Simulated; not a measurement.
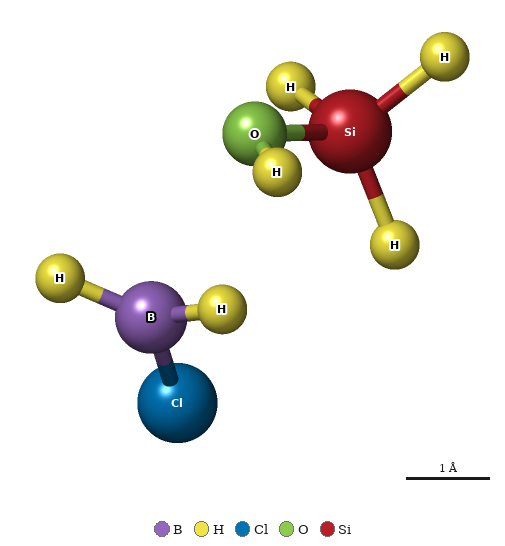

*The structure as given in the input (ball-and-stick view, seen at a tilt).*

Bond lengths as drawn: B–Cl 1.76 Å, B–H 1.20 Å, H–O 0.99 Å, H–Si 1.49 to 1.50 Å and O–Si 1.70 Å.

**Run report: BSiH₆ClO, geometry relaxation (part 1 of 2)**

- system: BSiH₆ClO
- method: RKS BLYP-D4/def2-SVP

It belongs to a series of runs on one base structure; here: end point A relaxed.

Output:
```
The last accepted step is kept in [file] (removed where the run ends without a failure and the disk answers)
Engine: dft, aarch64-unknown-linux-gnu
Functional definition: BLYP
  parameter beta = 0.0042
  parameter a = 0.04918
  parameter b = 0.132
  parameter c = 0.2533
  parameter d = 0.349
  exchange = b88_x(beta = beta)
  correlation = lyp_c(a = a, b = b, c = c, d = d)
1036 factors; their error is unknown
mean field evaluation 1: about -23205.8319 eV, gradient 5.7e1 eV
mean field evaluation 2: about -23168.5689 eV, gradient 1.4e2 eV
mean field evaluation 4: about -23212.0959 eV, gradient 1.2e1 eV
mean field evaluation 8: about -23212.5345 eV, gradient 1.1e-1 eV
mean field evaluation 16: about -23212.4776 eV, gradient 4.5e-5 eV
mean field -23212.47755386 eV, -853.0428161221 hartree, gradient 4.5e-5 eV, S^2 0.000000; 0 other end points of the search recorded, 0 dependent functions left out
the calculation of the forces begins
reference -23212.47791849 eV, -853.0428295217 hartree; 25, 25 occupied and 69, 69 virtual orbitals, 1036 factors
relax step   1: F+E_penalty+E_count = -23212.87204825 eV  Δ(F+E_penalty+E_count) = +0.000e0 eV  max|allowed force component| = 5.905e-1 eV/Å  Δτ_max = 0.0000 Å  (26 SCF iters, accepted)
these checks for a lower state are left out or cut short: starts, cluster_reference, orbital_swaps, neighbouring_geometries, increment
1036 factors; their error is unknown
mean field -23212.50398800 eV, -853.0437875589 hartree, gradient 2.4e-5 eV, S^2 0.000000; 0 other end points of the search recorded, 0 dependent functions left out
the calculation of the forces begins
reference -23212.50435292 eV, -853.0438009693 hartree; 25, 25 occupied and 69, 69 virtual orbitals, 1036 factors
relax step   2: F+E_penalty+E_count = -23212.90322389 eV  Δ(F+E_penalty+E_count) = -3.118e-2 eV  max|allowed force component| = 7.653e-1 eV/Å  Δτ_max = 0.1458 Å  (28 SCF iters, accepted)
these checks for a lower state are left out or cut short: starts, cluster_reference, orbital_swaps, neighbouring_geometries, increment
1036 factors; their error is unknown
mean field -23212.51229530 eV, -853.0440928462 hartree, gradient 8.0e-6 eV, S^2 0.000000; 0 other end points of the search recorded, 0 dependent functions left out
the calculation of the forces begins
reference -23212.51265637 eV, -853.0441061154 hartree; 25, 25 occupied and 69, 69 virtual orbitals, 1036 factors
relax step   3: F+E_penalty+E_count = -23212.93798682 eV  Δ(F+E_penalty+E_count) = -3.476e-2 eV  max|allowed force component| = 8.962e-1 eV/Å  Δτ_max = 0.1948 Å  (28 SCF iters, accepted)
these checks for a lower state are left out or cut short: starts, cluster_reference, orbital_swaps, neighbouring_geometries, increment
1036 factors; their error is unknown
mean field evaluation 32: about -23212.2080 eV, gradient 9.8e0 eV
mean field -23212.53202579 eV, -853.0448179285 hartree, gradient 1.5e-5 eV, S^2 0.000000; 0 other end points of the search recorded, 0 dependent functions left out
the calculation of the forces begins
reference -23212.53238396 eV, -853.0448310910 hartree; 25, 25 occupied and 69, 69 virtual orbitals, 1036 factors
relax step   4: F+E_penalty+E_count = -23212.96996240 eV  Δ(F+E_penalty+E_count) = -3.198e-2 eV  max|allowed force component| = 1.478e0 eV/Å  Δτ_max = 0.1876 Å  (33 SCF iters, accepted)
these checks for a lower state are left out or cut short: starts, cluster_reference, orbital_swaps, neighbouring_geometries, increment
1036 factors; their error is unknown
mean field -23212.62664276 eV, -853.0482950379 hartree, gradient 1.1e-5 eV, S^2 0.000000; 0 other end points of the search recorded, 0 dependent functions left out
the calculation of the forces begins
reference -23212.62699931 eV, -853.0483081410 hartree; 25, 25 occupied and 69, 69 virtual orbitals, 1036 factors
relax step   5: F+E_penalty+E_count = -23213.07322696 eV  Δ(F+E_penalty+E_count) = -1.033e-1 eV  max|allowed force component| = 1.334e0 eV/Å  Δτ_max = 0.1235 Å  (28 SCF iters, accepted)
these checks for a lower state are left out or cut short: starts, cluster_reference, orbital_swaps, neighbouring_geometries, increment
1036 factors; their error is unknown
mean field -23212.72750835 eV, -853.0520017800 hartree, gradient 2.4e-5 eV, S^2 0.000000; 0 other end points of the search recorded, 0 dependent functions left out
the calculation of the forces begins
reference -23212.72786237 eV, -853.0520147900 hartree; 25, 25 occupied and 69, 69 virtual orbitals, 1036 factors
relax step   6: F+E_penalty+E_count = -23213.19544900 eV  Δ(F+E_penalty+E_count) = -1.222e-1 eV  max|allowed force component| = 9.419e-1 eV/Å  Δτ_max = 0.1945 Å  (32 SCF iters, accepted)
these checks for a lower state are left out or cut short: starts, cluster_reference, orbital_swaps, neighbouring_geometries, increment
1036 factors; their error is unknown
mean field -23212.69905429 eV, -853.0509561125 hartree, gradient 2.6e-5 eV, S^2 0.000000; 0 other end points of the search recorded, 0 dependent functions left out
the calculation of the forces begins
reference -23212.69940715 eV, -853.0509690799 hartree; 25, 25 occupied and 69, 69 virtual orbitals, 1036 factors
relax step   7: F+E_penalty+E_count = -23213.16624140 eV  Δ(F+E_penalty+E_count) = +2.921e-2 eV  max|allowed force component| = 7.257e-1 eV/Å  Δτ_max = 0.1999 Å  (32 SCF iters, rejected (line search))
these checks for a lower state are left out or cut short: starts, cluster_reference, orbital_swaps, neighbouring_geometries, increment
1036 factors; their error is unknown
mean field evaluation 64: about -23212.8603 eV, gradient 8.0e-2 eV
mean field -23212.80365334 eV, -853.0548000567 hartree, gradient 2.6e-5 eV, S^2 0.000000; 0 other end points of the search recorded, 0 dependent functions left out
the calculation of the forces begins
reference -23212.80400630 eV, -853.0548130279 hartree; 25, 25 occupied and 69, 69 virtual orbitals, 1036 factors
relax step   8: F+E_penalty+E_count = -23213.26843378 eV  Δ(F+E_penalty+E_count) = -7.298e-2 eV  max|allowed force component| = 2.159e-1 eV/Å  Δτ_max = 0.0939 Å  (28 SCF iters, accepted)
these checks for a lower state are left out or cut short: starts, cluster_reference, orbital_swaps, neighbouring_geometries, increment
1036 factors; their error is unknown
mean field -23212.80345504 eV, -853.0547927692 hartree, gradient 5.0e-6 eV, S^2 0.000000; 0 other end points of the search recorded, 0 dependent functions left out
the calculation of the forces begins
reference -23212.80380713 eV, -853.0548057086 hartree; 25, 25 occupied and 69, 69 virtual orbitals, 1036 factors
relax step   9: F+E_penalty+E_count = -23213.27405413 eV  Δ(F+E_penalty+E_count) = -5.620e-3 eV  max|allowed force component| = 2.060e-1 eV/Å  Δτ_max = 0.0842 Å  (29 SCF iters, accepted)
these checks for a lower state are left out or cut short: starts, cluster_reference, orbital_swaps, neighbouring_geometries, increment
1036 factors; their error is unknown
mean field -23212.80698349 eV, -853.0549224377 hartree, gradient 2.2e-5 eV, S^2 0.000000; 0 other end points of the search recorded, 0 dependent functions left out
the calculation of the forces begins
reference -23212.80733754 eV, -853.0549354487 hartree; 25, 25 occupied and 69, 69 virtual orbitals, 1036 factors
relax step  10: F+E_penalty+E_count = -23213.27647695 eV  Δ(F+E_penalty+E_count) = -2.423e-3 eV  max|allowed force component| = 3.107e-1 eV/Å  Δτ_max = 0.1500 Å  (27 SCF iters, accepted)
these checks for a lower state are left out or cut short: starts, cluster_reference, orbital_swaps, neighbouring_geometries, increment
1036 factors; their error is unknown
mean field -23212.81480129 eV, -853.0552097364 hartree, gradient 2.6e-5 eV, S^2 0.000000; 0 other end points of the search recorded, 0 dependent functions left out
the calculation of the forces begins
reference -23212.81515578 eV, -853.0552227638 hartree; 25, 25 occupied and 69, 69 virtual orbitals, 1036 factors
relax step  11: F+E_penalty+E_count = -23213.28293368 eV  Δ(F+E_penalty+E_count) = -6.457e-3 eV  max|allowed force component| = 5.149e-2 eV/Å  Δτ_max = 0.0360 Å  (28 SCF iters, accepted)
these checks for a lower state are left out or cut short: starts, cluster_reference, orbital_swaps, neighbouring_geometries, increment
1036 factors; their error is unknown
mean field evaluation 96: about -23212.8152 eV, gradient 2.6e-5 eV
mean field -23212.81516999 eV, -853.0552232858 hartree, gradient 2.6e-5 eV, S^2 0.000000; 0 other end points of the search recorded, 0 dependent functions left out
the calculation of the forces begins
reference -23212.81552427 eV, -853.0552363055 hartree; 25, 25 occupied and 69, 69 virtual orbitals, 1036 factors
relax step  12: F+E_penalty+E_count = -23213.28333685 eV  Δ(F+E_penalty+E_count) = -4.032e-4 eV  max|allowed force component| = 2.327e-2 eV/Å  Δτ_max = 0.0168 Å  (28 SCF iters, accepted)
```

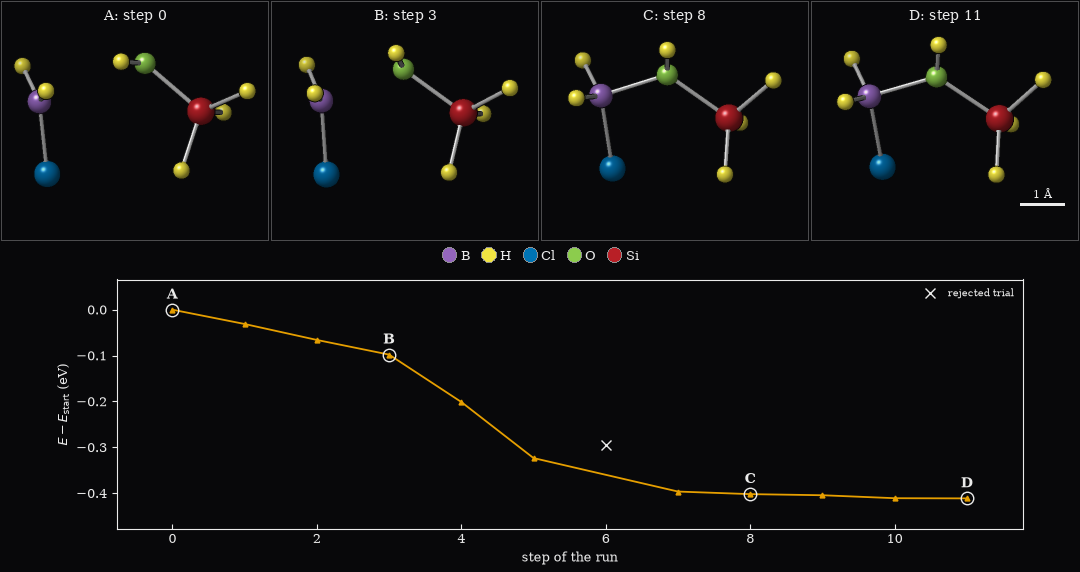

*Frames of the relaxation (ball-and-stick view, seen at a tilt) above the curves, on which the letters mark them (the first geometry is step 0 here and step 1 in the log).*

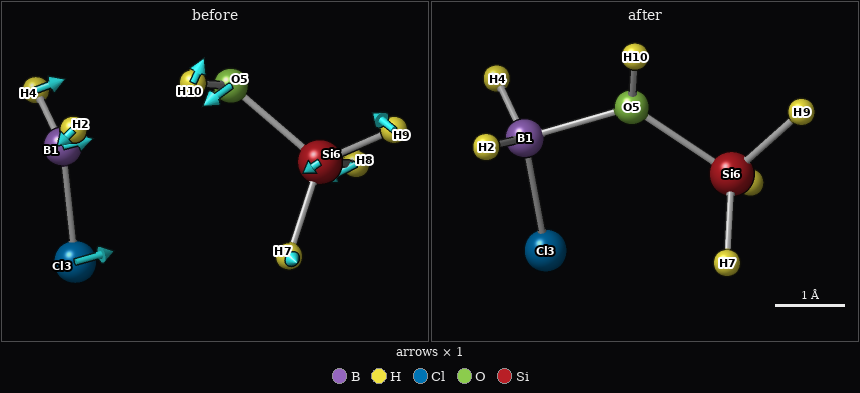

*Before (left) and after (right) the relaxation, at one scale (ball-and-stick view, seen at a tilt). The teal arrows give the displacements, at true length.*

The atom that moves furthest after the best rigid fit is Cl3 (0.67 Å). Largest moves by element: Cl 0.67 Å, H 0.59 Å, O 0.58 Å, B 0.48 Å, Si 0.32 Å. Distances before and after: B1–O5 2.604 → 1.662 Å, B1–Cl3 1.763 → 1.873 Å, O5–Si6 1.701 → 1.763 Å, B1–H2 1.200 → 1.218 Å. New bonds form: B1–O5 (2.60 → 1.66 Å). Among the angles that change: O5–Si6–H9 110.4° → 99.5°, Cl3–B1–H4 118.9° → 112.8°, H2–B1–H4 122.9° → 117.9°. The energy falls by 0.411 eV in 11 geometry steps. Largest force component: 0.59 eV/Å at the start, 0.023 eV/Å at the end. The line search rejected the trial step at point 6 (counted from 0) and went back. (Atoms are counted from 1 in the order of the input.)

```
1036 factors; their error is unknown
mean field -23212.81516999 eV, -853.0552232858 hartree, gradient 2.6e-5 eV, S^2 0.000000; 1 other end points of the search recorded, 0 dependent functions left out
the calculation of the forces begins
reference -23212.81552427 eV, -853.0552363055 hartree; 25, 25 occupied and 69, 69 virtual orbitals, 1036 factors
Total energy: -23213.28369114 eV, -853.0724411206 hartree
Atom 0 at    -0.000537     0.053788     0.074519 Å, force    -0.023269    -0.004739     0.000599 eV/Å
Atom 1 at    -0.386287    -0.903344     0.721029 Å, force     0.006344     0.006259    -0.002804 eV/Å
Atom 2 at     1.741044    -0.158204    -0.579927 Å, force     0.010493    -0.001335    -0.003175 eV/Å
Atom 3 at    -0.759145     0.527766    -0.748757 Å, force     0.005008    -0.002643     0.006873 eV/Å
Atom 4 at     0.229121     1.257047     1.197755 Å, force     0.020205     0.006246    -0.001692 eV/Å
Atom 5 at     1.777821     1.951777     1.673099 Å, force    -0.015108    -0.002822     0.000141 eV/Å
Atom 6 at     2.693852     0.920157     2.226627 Å, force     0.000297    -0.003778    -0.002414 eV/Å
Atom 7 at     2.339603     2.736543     0.545357 Å, force     0.001199     0.000795     0.000891 eV/Å
Atom 8 at     1.313168     2.864010     2.769322 Å, force     0.001015     0.001937    -0.000021 eV/Å
Atom 9 at    -0.529940     1.375758     1.802774 Å, force    -0.006185     0.000080     0.001602 eV/Å
Dipole moment:    -0.061284     0.605054     0.738692 e Å
```

A run of the BLYP-D4/def2-SVP relaxation behind this (10 atoms in its input) took 20 s of wall time on 2 threads of Arm Neoverse V2, with a peak memory of 0.15 GiB. Command: `dft run input.yaml --threads 2 --pin off --max-ram 3072MiB --backend cpu --events-out ev --progress --plain --runs-dir out`. The host was shared with other jobs. The program was a development build.
